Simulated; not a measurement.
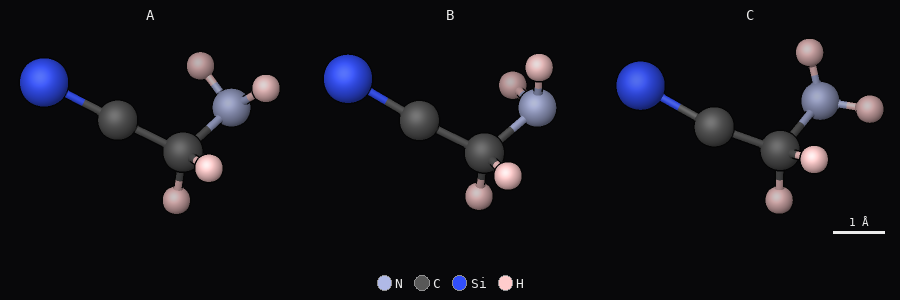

3 geometries from one relaxation of C₂H₄NSi (charge −1), in shuffled order. The picture is a ball-and-stick view, seen from a free direction.

The run was meant to prepare an end point of a later path (torsion) calculation, from a guessed geometry; whether the relaxed structure still is that end point isn't judged here.

Theory: RKS PBE-D4/def2-SVP. Settings: no spin polarisation; force threshold 0.015 eV/Å; at most 40 steps.

> Put them in the order of the run, from the start to the converged end.

C, A, B. They are steps 0, 8, 14, at +0.395 eV, +0.160 eV relative to the last. Over 12 accepted moves (14 points after the start) the energy falls by 0.395 eV. The largest force component goes from 1.3 to 0.0084 eV/Å. The line search rejected the trial steps at points 3, 12 of the run, counted from 0. An H atom moves most after the best rigid fit: 1.22 Å. By element the largest moves are H 1.22 Å, N 0.43 Å, Si 0.41 Å, C 0.20 Å. Near-neighbour distances that change, for instance: C–C 1.438 → 1.471 Å, C–N 1.533 → 1.505 Å, H–N 1.020 → 1.036 Å, C–Si 1.683 → 1.669 Å. Bond angles that change, for instance: C–C–Si 157.5° → 176.0°, H–N–H 107.1° → 100.0°, C–N–H 110.3° → 103.3°. Among other motions, groups turn about C–N by about 95°.

Limits of the set-up: the basis has no diffuse functions, which an anion needs.

Cost: the PBE-D4/def2-SVP relaxation behind this (8 atoms in its input) took 61 s of wall time on one thread (processor not recorded). Launch command: `dft run input.yaml --threads 1 --pin off --max-ram 2048MiB --backend cpu --events-out ev --progress --plain --runs-dir out`. The program was a development build.
